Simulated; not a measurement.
# Into the barrier: Ag/LiH/TiAl

The density of states of Ag/LiH/TiAl, layer by layer along the current (PBE). Dotted lines bound the barrier, the dashed one is the Fermi level; the scale's end colour stands for higher values too. The parts are Ag fcc (001), LiH rock salt (001) and TiAl L1_0 (001). To fit on one net, parts of the stack are strained in the plane by up to 4.0 %. The stack stands between vacuum, so its outermost layers are free surfaces.

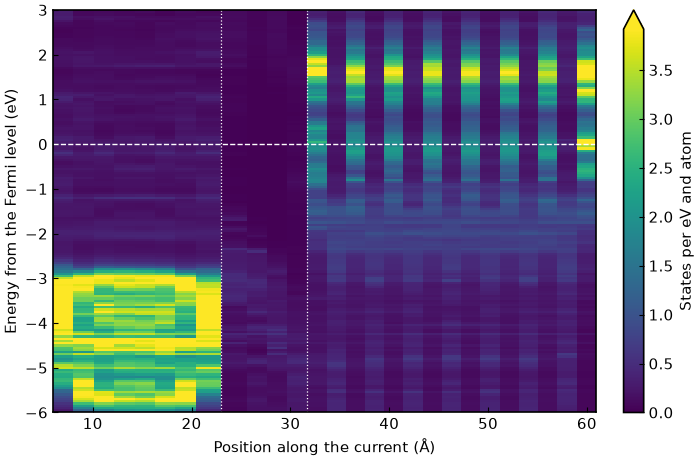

Within 0.15 eV of the Fermi level the layers inside the left electrode have about 0.25 states per eV and atom and those inside the right one 0.18 to 0.37 (Al) and about 1.9 (Ti); the barrier's first layer has 0.022 (H/Li), its last one 0.051 (H/Li), and those between them 0.0033 to 0.0067. Only some of the empty bands were computed, so the map stops below the last of them and may lack states near its top.

Cost of the run (SCF, transmission and DOS, PBE, Li4Ti8Al7Ag8H4, 31 atoms, k-mesh 10×10×1, cutoff 420 eV): 2.5 min of wall time on 4 threads of Arm Neoverse V2, shared host.
